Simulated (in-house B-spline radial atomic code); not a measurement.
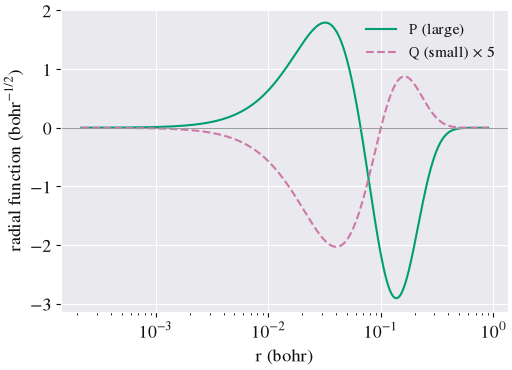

The U⁷³⁺ ion in the configuration [Ar] 4p1 (4p1/2: 1). Computed with an in-house B-spline radial code: Dirac-Hartree-Fock, average of configuration, Fermi nucleus, basis-set limit.

The plot shows the large and small radial components of one occupied spinor.

> Which spinor (n, l, j) is it?

It is 3p3/2. The spinor has κ = −2: the large component has l = 1 and 1 radial node (r = 0.0662 bohr), the small one has l = 2. The small component carries 1.0 % of the norm; ⟨r⟩ = 0.145 bohr and the eigenvalue is −9618 eV. The nodes of P give n − l − 1 and its extent picks the shell; Q has as many nodes as P for κ < 0 and one more for κ > 0.

Timing: the run behind this took 0.21 s (wall time) on one thread (processor not recorded).
